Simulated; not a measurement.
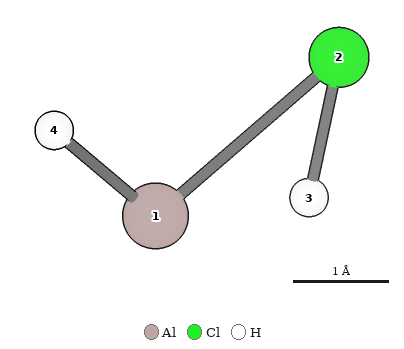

The structure as given in the input (ball-and-stick view, seen at a tilt; atoms are numbered from 1 in the order of the input). Sticks mark near contacts.

**AlH2Cl: molecular dynamics (part 1 of 5)**

AlH2Cl, computed with RKS PBE0/def2-SVP.

It belongs to a series of runs on one base structure; here: dynamics from the highest image of the converged band. Figures and captions count atoms from 1; the log counts them from 0 in places.

### Input
```yaml
crystal:
  periodic: [false, false, false]
  atoms:
    - { symbol: Al, position_ang: [0.252626, 0.0, -0.617441] }
    - { symbol: Cl, position_ang: [1.251598, 0.0, 1.745073] }
    - { symbol: H, position_ang: [1.765777, 0.0, 0.271632] }
    - { symbol: H, position_ang: [-1.323001, 0.0, -0.275065] }
basis:
  gaussian: { orbitals: def2-SVP }
hamiltonian:
  xc: pbe0
md:
  timestep: 0.5
  n_steps: 200
  ensemble: nve
  temperature: 300.0
  initial_velocities: maxwell_boltzmann
  seed: 9587
```

Machine: 1 thread of Arm Neoverse V1, 24 GiB of memory available, shared host.

Run as:
```bash
dft run input.yaml --threads 1 --pin off --max-ram 2048MiB --backend cpu --events-out ev --progress --plain --runs-dir out
```

### What the program printed
```
Engine: dft, aarch64-unknown-linux-gnu
Functional definition: PBE0
  parameter a = 0.25
  parameter kappa = 0.804
  parameter beta = 0.06672455060314922
  exchange = (1 - a)*pbe_x(kappa = kappa, mu = beta*pi^2/3) + a*exact_x
  correlation = pbe_c(beta = beta)
452 factors; integrals over basis functions are off by at most 3.4e-4 eV
mean field evaluation 1: about -19136.4548 eV, gradient 1.2e1 eV
mean field evaluation 2: about -19135.9826 eV, gradient 1.7e1 eV
mean field evaluation 4: about -19137.0692 eV, gradient 4.2e-1 eV
mean field evaluation 8: about -19137.0703 eV, gradient 3.4e-2 eV
mean field -19137.07034642 eV, -703.2743636589 hartree, gradient 8.3e-5 eV, S^2 0.000000; 0 other end points of the search recorded, 0 dependent functions left out
the calculation of the forces begins
reference -19137.07036964 eV, -703.2743645122 hartree; 16, 16 occupied and 30, 30 virtual orbitals, 452 factors
md step     0: t =     0.00 fs  T =   300.0 K  F+E_penalty+E_count = -19137.07034642 eV  E_kin = 0.077556 eV  conserved = -19136.99279042 eV  (25 SCF iters)
these checks for a lower state are left out or cut short: starts, cluster_reference, orbital_swaps, neighbouring_geometries, increment
452 factors; integrals over basis functions are off by at most 3.5e-4 eV
mean field evaluation 16: about -19137.0687 eV, gradient 4.0e-1 eV
mean field -19137.06956203 eV, -703.2743348329 hartree, gradient 1.6e-5 eV, S^2 0.000000; 0 other end points of the search recorded, 0 dependent functions left out
the calculation of the forces begins
reference -19137.06958528 eV, -703.2743356874 hartree; 16, 16 occupied and 30, 30 virtual orbitals, 452 factors
md step     1: t =     0.50 fs  T =   297.0 K  F+E_penalty+E_count = -19137.06956203 eV  E_kin = 0.076781 eV  conserved = -19136.99278096 eV  (22 SCF iters)
[... from here on the SCF iterations and repeated set-up lines of each step are left out, up to the last step ...]
md step     2: t =     1.00 fs  T =   289.7 K  F+E_penalty+E_count = -19137.06765210 eV  E_kin = 0.074884 eV  conserved = -19136.99276797 eV  (22 SCF iters)
md step     3: t =     1.50 fs  T =   278.7 K  F+E_penalty+E_count = -19137.06479891 eV  E_kin = 0.072046 eV  conserved = -19136.99275261 eV  (23 SCF iters)
md step     4: t =     2.00 fs  T =   264.9 K  F+E_penalty+E_count = -19137.06122665 eV  E_kin = 0.068491 eV  conserved = -19136.99273585 eV  (22 SCF iters)
md step     5: t =     2.50 fs  T =   249.4 K  F+E_penalty+E_count = -19137.05718519 eV  E_kin = 0.064467 eV  conserved = -19136.99271867 eV  (22 SCF iters)
md step     6: t =     3.00 fs  T =   233.0 K  F+E_penalty+E_count = -19137.05293418 eV  E_kin = 0.060232 eV  conserved = -19136.99270200 eV  (23 SCF iters)
md step     7: t =     3.50 fs  T =   216.8 K  F+E_penalty+E_count = -19137.04872830 eV  E_kin = 0.056042 eV  conserved = -19136.99268664 eV  (22 SCF iters)
md step     8: t =     4.00 fs  T =   201.6 K  F+E_penalty+E_count = -19137.04480380 eV  E_kin = 0.052130 eV  conserved = -19136.99267335 eV  (22 SCF iters)
md step     9: t =     4.50 fs  T =   188.4 K  F+E_penalty+E_count = -19137.04136651 eV  E_kin = 0.048704 eV  conserved = -19136.99266273 eV  (23 SCF iters)
md step    10: t =     5.00 fs  T =   177.6 K  F+E_penalty+E_count = -19137.03858143 eV  E_kin = 0.045926 eV  conserved = -19136.99265537 eV  (22 SCF iters)
md step    11: t =     5.50 fs  T =   169.9 K  F+E_penalty+E_count = -19137.03656381 eV  E_kin = 0.043912 eV  conserved = -19136.99265189 eV  (22 SCF iters)
md step    12: t =     6.00 fs  T =   165.2 K  F+E_penalty+E_count = -19137.03537104 eV  E_kin = 0.042719 eV  conserved = -19136.99265244 eV  (23 SCF iters)
md step    13: t =     6.50 fs  T =   163.8 K  F+E_penalty+E_count = -19137.03499731 eV  E_kin = 0.042340 eV  conserved = -19136.99265750 eV  (22 SCF iters)
md step    14: t =     7.00 fs  T =   165.2 K  F+E_penalty+E_count = -19137.03536865 eV  E_kin = 0.042701 eV  conserved = -19136.99266728 eV  (22 SCF iters)
md step    15: t =     7.50 fs  T =   168.9 K  F+E_penalty+E_count = -19137.03634081 eV  E_kin = 0.043659 eV  conserved = -19136.99268183 eV  (23 SCF iters)
md step    16: t =     8.00 fs  T =   174.1 K  F+E_penalty+E_count = -19137.03770022 eV  E_kin = 0.044999 eV  conserved = -19136.99270093 eV  (22 SCF iters)
md step    17: t =     8.50 fs  T =   179.7 K  F+E_penalty+E_count = -19137.03916974 eV  E_kin = 0.046446 eV  conserved = -19136.99272381 eV  (23 SCF iters)
md step    18: t =     9.00 fs  T =   184.4 K  F+E_penalty+E_count = -19137.04042212 eV  E_kin = 0.047673 eV  conserved = -19136.99274932 eV  (22 SCF iters)
md step    19: t =     9.50 fs  T =   186.9 K  F+E_penalty+E_count = -19137.04110249 eV  E_kin = 0.048328 eV  conserved = -19136.99277489 eV  (22 SCF iters)
md step    20: t =    10.00 fs  T =   185.9 K  F+E_penalty+E_count = -19137.04086568 eV  E_kin = 0.048068 eV  conserved = -19136.99279743 eV  (22 SCF iters)
md step    21: t =    10.50 fs  T =   180.3 K  F+E_penalty+E_count = -19137.03942681 eV  E_kin = 0.046614 eV  conserved = -19136.99281271 eV  (22 SCF iters)
md step    22: t =    11.00 fs  T =   169.5 K  F+E_penalty+E_count = -19137.03662556 eV  E_kin = 0.043810 eV  conserved = -19136.99281602 eV  (22 SCF iters)
md step    23: t =    11.50 fs  T =   153.5 K  F+E_penalty+E_count = -19137.03249546 eV  E_kin = 0.039692 eV  conserved = -19136.99280317 eV  (22 SCF iters)
md step    24: t =    12.00 fs  T =   133.6 K  F+E_penalty+E_count = -19137.02732216 eV  E_kin = 0.034550 eV  conserved = -19136.99277215 eV  (22 SCF iters)
md step    25: t =    12.50 fs  T =   112.0 K  F+E_penalty+E_count = -19137.02166662 eV  E_kin = 0.028942 eV  conserved = -19136.99272488 eV  (22 SCF iters)
md step    26: t =    13.00 fs  T =    91.5 K  F+E_penalty+E_count = -19137.01632769 eV  E_kin = 0.023659 eV  conserved = -19136.99266832 eV  (22 SCF iters)
md step    27: t =    13.50 fs  T =    75.9 K  F+E_penalty+E_count = -19137.01222873 eV  E_kin = 0.019614 eV  conserved = -19136.99261430 eV  (24 SCF iters)
md step    28: t =    14.00 fs  T =    68.3 K  F+E_penalty+E_count = -19137.01023606 eV  E_kin = 0.017660 eV  conserved = -19136.99257611 eV  (21 SCF iters)
md step    29: t =    14.50 fs  T =    71.1 K  F+E_penalty+E_count = -19137.01095263 eV  E_kin = 0.018387 eV  conserved = -19136.99256519 eV  (22 SCF iters)
md step    30: t =    15.00 fs  T =    85.0 K  F+E_penalty+E_count = -19137.01454778 eV  E_kin = 0.021961 eV  conserved = -19136.99258629 eV  (21 SCF iters)
md step    31: t =    15.50 fs  T =   108.5 K  F+E_penalty+E_count = -19137.02068817 eV  E_kin = 0.028053 eV  conserved = -19136.99263552 eV  (21 SCF iters)
md step    32: t =    16.00 fs  T =   138.9 K  F+E_penalty+E_count = -19137.02859904 eV  E_kin = 0.035897 eV  conserved = -19136.99270158 eV  (22 SCF iters)
md step    33: t =    16.50 fs  T =   172.0 K  F+E_penalty+E_count = -19137.03723748 eV  E_kin = 0.044468 eV  conserved = -19136.99276948 eV  (24 SCF iters)
md step    34: t =    17.00 fs  T =   203.8 K  F+E_penalty+E_count = -19137.04552039 eV  E_kin = 0.052694 eV  conserved = -19136.99282593 eV  (23 SCF iters)
md step    35: t =    17.50 fs  T =   230.8 K  F+E_penalty+E_count = -19137.05253461 eV  E_kin = 0.059673 eV  conserved = -19136.99286170 eV  (22 SCF iters)
md step    36: t =    18.00 fs  T =   250.7 K  F+E_penalty+E_count = -19137.05768128 eV  E_kin = 0.064807 eV  conserved = -19136.99287380 eV  (22 SCF iters)
md step    37: t =    18.50 fs  T =   262.5 K  F+E_penalty+E_count = -19137.06073114 eV  E_kin = 0.067867 eV  conserved = -19136.99286384 eV  (22 SCF iters)
md step    38: t =    19.00 fs  T =   266.8 K  F+E_penalty+E_count = -19137.06180421 eV  E_kin = 0.068968 eV  conserved = -19136.99283667 eV  (22 SCF iters)
md step    39: t =    19.50 fs  T =   265.0 K  F+E_penalty+E_count = -19137.06129860 eV  E_kin = 0.068500 eV  conserved = -19136.99279840 eV  (22 SCF iters)
md step    40: t =    20.00 fs  T =   259.3 K  F+E_penalty+E_count = -19137.05979707 eV  E_kin = 0.067042 eV  conserved = -19136.99275499 eV  (24 SCF iters)
md step    41: t =    20.50 fs  T =   252.4 K  F+E_penalty+E_count = -19137.05797331 eV  E_kin = 0.065262 eV  conserved = -19136.99271151 eV  (21 SCF iters)
md step    42: t =    21.00 fs  T =   246.9 K  F+E_penalty+E_count = -19137.05650969 eV  E_kin = 0.063838 eV  conserved = -19136.99267200 eV  (23 SCF iters)
md step    43: t =    21.50 fs  T =   245.2 K  F+E_penalty+E_count = -19137.05603082 eV  E_kin = 0.063391 eV  conserved = -19136.99263946 eV  (21 SCF iters)
md step    44: t =    22.00 fs  T =   249.2 K  F+E_penalty+E_count = -19137.05705190 eV  E_kin = 0.064435 eV  conserved = -19136.99261641 eV  (22 SCF iters)
md step    45: t =    22.50 fs  T =   260.5 K  F+E_penalty+E_count = -19137.05993761 eV  E_kin = 0.067333 eV  conserved = -19136.99260491 eV  (22 SCF iters)
md step    46: t =    23.00 fs  T =   279.5 K  F+E_penalty+E_count = -19137.06486850 eV  E_kin = 0.072262 eV  conserved = -19136.99260684 eV  (22 SCF iters)
md step    47: t =    23.50 fs  T =   306.3 K  F+E_penalty+E_count = -19137.07181184 eV  E_kin = 0.079188 eV  conserved = -19136.99262380 eV  (21 SCF iters)
md step    48: t =    24.00 fs  T =   339.8 K  F+E_penalty+E_count = -19137.08049807 eV  E_kin = 0.087841 eV  conserved = -19136.99265735 eV  (22 SCF iters)
md step    49: t =    24.50 fs  T =   377.9 K  F+E_penalty+E_count = -19137.09040506 eV  E_kin = 0.097698 eV  conserved = -19136.99270753 eV  (22 SCF iters)
md step    50: t =    25.00 fs  T =   417.7 K  F+E_penalty+E_count = -19137.10076290 eV  E_kin = 0.107990 eV  conserved = -19136.99277243 eV  (22 SCF iters)
md step    51: t =    25.50 fs  T =   455.5 K  F+E_penalty+E_count = -19137.11059291 eV  E_kin = 0.117746 eV  conserved = -19136.99284693 eV  (23 SCF iters)
md step    52: t =    26.00 fs  T =   486.9 K  F+E_penalty+E_count = -19137.11880035 eV  E_kin = 0.125880 eV  conserved = -19136.99292073 eV  (22 SCF iters)
md step    53: t =    26.50 fs  T =   508.1 K  F+E_penalty+E_count = -19137.12434069 eV  E_kin = 0.131362 eV  conserved = -19136.99297840 eV  (22 SCF iters)
md step    54: t =    27.00 fs  T =   516.2 K  F+E_penalty+E_count = -19137.12645947 eV  E_kin = 0.133458 eV  conserved = -19136.99300131 eV  (22 SCF iters)
md step    55: t =    27.50 fs  T =   510.6 K  F+E_penalty+E_count = -19137.12497222 eV  E_kin = 0.132000 eV  conserved = -19136.99297268 eV  (22 SCF iters)
md step    56: t =    28.00 fs  T =   493.6 K  F+E_penalty+E_count = -19137.12050052 eV  E_kin = 0.127614 eV  conserved = -19136.99288671 eV  (22 SCF iters)
md step    57: t =    28.50 fs  T =   471.1 K  F+E_penalty+E_count = -19137.11453344 eV  E_kin = 0.121776 eV  conserved = -19136.99275697 eV  (22 SCF iters)
md step    58: t =    29.00 fs  T =   450.9 K  F+E_penalty+E_count = -19137.10919310 eV  E_kin = 0.116574 eV  conserved = -19136.99261881 eV  (22 SCF iters)
md step    59: t =    29.50 fs  T =   441.6 K  F+E_penalty+E_count = -19137.10667938 eV  E_kin = 0.114159 eV  conserved = -19136.99251990 eV  (20 SCF iters)
md step    60: t =    30.00 fs  T =   448.9 K  F+E_penalty+E_count = -19137.10854414 eV  E_kin = 0.116044 eV  conserved = -19136.99249996 eV  (21 SCF iters)
md step    61: t =    30.50 fs  T =   474.0 K  F+E_penalty+E_count = -19137.11509693 eV  E_kin = 0.122526 eV  conserved = -19136.99257044 eV  (21 SCF iters)
md step    62: t =    31.00 fs  T =   512.7 K  F+E_penalty+E_count = -19137.12523939 eV  E_kin = 0.132532 eV  conserved = -19136.99270751 eV  (22 SCF iters)
md step    63: t =    31.50 fs  T =   556.9 K  F+E_penalty+E_count = -19137.13682748 eV  E_kin = 0.143963 eV  conserved = -19136.99286404 eV  (21 SCF iters)
md step    64: t =    32.00 fs  T =   597.2 K  F+E_penalty+E_count = -19137.14738840 eV  E_kin = 0.154397 eV  conserved = -19136.99299162 eV  (22 SCF iters)
md step    65: t =    32.50 fs  T =   625.9 K  F+E_penalty+E_count = -19137.15486717 eV  E_kin = 0.161808 eV  conserved = -19136.99305893 eV  (22 SCF iters)
md step    66: t =    33.00 fs  T =   638.5 K  F+E_penalty+E_count = -19137.15812468 eV  E_kin = 0.165067 eV  conserved = -19136.99305810 eV  (21 SCF iters)
md step    67: t =    33.50 fs  T =   634.7 K  F+E_penalty+E_count = -19137.15708194 eV  E_kin = 0.164082 eV  conserved = -19136.99300014 eV  (21 SCF iters)
md step    68: t =    34.00 fs  T =   617.6 K  F+E_penalty+E_count = -19137.15257009 eV  E_kin = 0.159664 eV  conserved = -19136.99290593 eV  (22 SCF iters)
md step    69: t =    34.50 fs  T =   592.7 K  F+E_penalty+E_count = -19137.14601966 eV  E_kin = 0.153222 eV  conserved = -19136.99279740 eV  (21 SCF iters)
md step    70: t =    35.00 fs  T =   566.4 K  F+E_penalty+E_count = -19137.13911662 eV  E_kin = 0.146423 eV  conserved = -19136.99269321 eV  (22 SCF iters)
md step    71: t =    35.50 fs  T =   545.0 K  F+E_penalty+E_count = -19137.13350019 eV  E_kin = 0.140893 eV  conserved = -19136.99260741 eV  (21 SCF iters)
md step    72: t =    36.00 fs  T =   533.7 K  F+E_penalty+E_count = -19137.13052962 eV  E_kin = 0.137980 eV  conserved = -19136.99255000 eV  (21 SCF iters)
md step    73: t =    36.50 fs  T =   536.1 K  F+E_penalty+E_count = -19137.13111630 eV  E_kin = 0.138588 eV  conserved = -19136.99252795 eV  (21 SCF iters)
md step    74: t =    37.00 fs  T =   553.4 K  F+E_penalty+E_count = -19137.13560711 eV  E_kin = 0.143061 eV  conserved = -19136.99254606 eV  (21 SCF iters)
md step    75: t =    37.50 fs  T =   584.5 K  F+E_penalty+E_count = -19137.14370995 eV  E_kin = 0.151103 eV  conserved = -19136.99260657 eV  (21 SCF iters)
md step    76: t =    38.00 fs  T =   625.7 K  F+E_penalty+E_count = -19137.15446817 eV  E_kin = 0.161761 eV  conserved = -19136.99270746 eV  (22 SCF iters)
md step    77: t =    38.50 fs  T =   671.0 K  F+E_penalty+E_count = -19137.16631055 eV  E_kin = 0.173471 eV  conserved = -19136.99283923 eV  (22 SCF iters)
md step    78: t =    39.00 fs  T =   712.7 K  F+E_penalty+E_count = -19137.17722234 eV  E_kin = 0.184241 eV  conserved = -19136.99298155 eV  (22 SCF iters)
md step    79: t =    39.50 fs  T =   742.6 K  F+E_penalty+E_count = -19137.18508465 eV  E_kin = 0.191984 eV  conserved = -19136.99310107 eV  (22 SCF iters)
md step    80: t =    40.00 fs  T =   754.5 K  F+E_penalty+E_count = -19137.18819870 eV  E_kin = 0.195043 eV  conserved = -19136.99315616 eV  (22 SCF iters)
md step    81: t =    40.50 fs  T =   745.8 K  F+E_penalty+E_count = -19137.18591850 eV  E_kin = 0.192809 eV  conserved = -19136.99310994 eV  (22 SCF iters)
md step    82: t =    41.00 fs  T =   720.4 K  F+E_penalty+E_count = -19137.17918211 eV  E_kin = 0.186230 eV  conserved = -19136.99295197 eV  (22 SCF iters)
md step    83: t =    41.50 fs  T =   688.1 K  F+E_penalty+E_count = -19137.17061613 eV  E_kin = 0.177897 eV  conserved = -19136.99271874 eV  (21 SCF iters)
md step    84: t =    42.00 fs  T =   663.1 K  F+E_penalty+E_count = -19137.16393022 eV  E_kin = 0.171436 eV  conserved = -19136.99249384 eV  (21 SCF iters)
md step    85: t =    42.50 fs  T =   658.6 K  F+E_penalty+E_count = -19137.16262768 eV  E_kin = 0.170253 eV  conserved = -19136.99237505 eV  (22 SCF iters)
md step    86: t =    43.00 fs  T =   681.2 K  F+E_penalty+E_count = -19137.16853570 eV  E_kin = 0.176115 eV  conserved = -19136.99242112 eV  (20 SCF iters)
md step    87: t =    43.50 fs  T =   728.5 K  F+E_penalty+E_count = -19137.18093831 eV  E_kin = 0.188324 eV  conserved = -19136.99261466 eV  (21 SCF iters)
md step    88: t =    44.00 fs  T =   789.0 K  F+E_penalty+E_count = -19137.19684418 eV  E_kin = 0.203972 eV  conserved = -19136.99287206 eV  (21 SCF iters)
md step    89: t =    44.50 fs  T =   847.7 K  F+E_penalty+E_count = -19137.21224432 eV  E_kin = 0.219152 eV  conserved = -19136.99309221 eV  (21 SCF iters)
md step    90: t =    45.00 fs  T =   891.4 K  F+E_penalty+E_count = -19137.22365280 eV  E_kin = 0.230447 eV  conserved = -19136.99320563 eV  (21 SCF iters)
md step    91: t =    45.50 fs  T =   912.9 K  F+E_penalty+E_count = -19137.22919699 eV  E_kin = 0.236002 eV  conserved = -19136.99319491 eV  (21 SCF iters)
md step    92: t =    46.00 fs  T =   912.3 K  F+E_penalty+E_count = -19137.22893105 eV  E_kin = 0.235846 eV  conserved = -19136.99308494 eV  (21 SCF iters)
md step    93: t =    46.50 fs  T =   895.8 K  F+E_penalty+E_count = -19137.22449176 eV  E_kin = 0.231571 eV  conserved = -19136.99292033 eV  (21 SCF iters)
md step    94: t =    47.00 fs  T =   873.0 K  F+E_penalty+E_count = -19137.21842260 eV  E_kin = 0.225676 eV  conserved = -19136.99274614 eV  (21 SCF iters)
md step    95: t =    47.50 fs  T =   854.3 K  F+E_penalty+E_count = -19137.21346197 eV  E_kin = 0.220863 eV  conserved = -19136.99259851 eV  (21 SCF iters)
md step    96: t =    48.00 fs  T =   848.9 K  F+E_penalty+E_count = -19137.21195806 eV  E_kin = 0.219456 eV  conserved = -19136.99250175 eV  (21 SCF iters)
md step    97: t =    48.50 fs  T =   862.6 K  F+E_penalty+E_count = -19137.21546015 eV  E_kin = 0.222990 eV  conserved = -19136.99247043 eV  (20 SCF iters)
md step    98: t =    49.00 fs  T =   897.3 K  F+E_penalty+E_count = -19137.22447191 eV  E_kin = 0.231961 eV  conserved = -19136.99251075 eV  (20 SCF iters)
md step    99: t =    49.50 fs  T =   950.5 K  F+E_penalty+E_count = -19137.23834887 eV  E_kin = 0.245728 eV  conserved = -19136.99262058 eV  (21 SCF iters)
md step   100: t =    50.00 fs  T =  1015.6 K  F+E_penalty+E_count = -19137.25534467 eV  E_kin = 0.262558 eV  conserved = -19136.99278673 eV  (21 SCF iters)
md step   101: t =    50.50 fs  T =  1082.6 K  F+E_penalty+E_count = -19137.27284348 eV  E_kin = 0.279863 eV  conserved = -19136.99298053 eV  (21 SCF iters)
md step   102: t =    51.00 fs  T =  1139.9 K  F+E_penalty+E_count = -19137.28783265 eV  E_kin = 0.294676 eV  conserved = -19136.99315671 eV  (21 SCF iters)
md step   103: t =    51.50 fs  T =  1177.4 K  F+E_penalty+E_count = -19137.29763037 eV  E_kin = 0.304373 eV  conserved = -19136.99325738 eV  (21 SCF iters)
md step   104: t =    52.00 fs  T =  1189.7 K  F+E_penalty+E_count = -19137.30077923 eV  E_kin = 0.307550 eV  conserved = -19136.99322950 eV  (21 SCF iters)
md step   105: t =    52.50 fs  T =  1178.9 K  F+E_penalty+E_count = -19137.29782953 eV  E_kin = 0.304775 eV  conserved = -19136.99305421 eV  (21 SCF iters)
md step   106: t =    53.00 fs  T =  1155.8 K  F+E_penalty+E_count = -19137.29157244 eV  E_kin = 0.298797 eV  conserved = -19136.99277524 eV  (21 SCF iters)
md step   107: t =    53.50 fs  T =  1136.6 K  F+E_penalty+E_count = -19137.28632286 eV  E_kin = 0.293822 eV  conserved = -19136.99250084 eV  (21 SCF iters)
md step   108: t =    54.00 fs  T =  1136.9 K  F+E_penalty+E_count = -19137.28626535 eV  E_kin = 0.293906 eV  conserved = -19136.99235890 eV  (21 SCF iters)
md step   109: t =    54.50 fs  T =  1164.8 K  F+E_penalty+E_count = -19137.29354602 eV  E_kin = 0.301122 eV  conserved = -19136.99242371 eV  (21 SCF iters)
md step   110: t =    55.00 fs  T =  1216.6 K  F+E_penalty+E_count = -19137.30718311 eV  E_kin = 0.314516 eV  conserved = -19136.99266675 eV  (21 SCF iters)
md step   111: t =    55.50 fs  T =  1278.5 K  F+E_penalty+E_count = -19137.32349388 eV  E_kin = 0.330519 eV  conserved = -19136.99297537 eV  (21 SCF iters)
md step   112: t =    56.00 fs  T =  1332.8 K  F+E_penalty+E_count = -19137.33777147 eV  E_kin = 0.344549 eV  conserved = -19136.99322204 eV  (21 SCF iters)
md step   113: t =    56.50 fs  T =  1365.0 K  F+E_penalty+E_count = -19137.34621117 eV  E_kin = 0.352883 eV  conserved = -19136.99332820 eV  (21 SCF iters)
md step   114: t =    57.00 fs  T =  1368.8 K  F+E_penalty+E_count = -19137.34713742 eV  E_kin = 0.353853 eV  conserved = -19136.99328436 eV  (21 SCF iters)
md step   115: t =    57.50 fs  T =  1346.4 K  F+E_penalty+E_count = -19137.34119952 eV  E_kin = 0.348068 eV  conserved = -19136.99313132 eV  (21 SCF iters)
md step   116: t =    58.00 fs  T =  1306.9 K  F+E_penalty+E_count = -19137.33078299 eV  E_kin = 0.337854 eV  conserved = -19136.99292879 eV  (21 SCF iters)
```

Time and hardware: the PBE0/def2-SVP dynamics run behind this (4 atoms in its input) took 2.9 min of wall time on one thread of Arm Neoverse V1. The machine was shared, so the time is rough. The program was a development build.
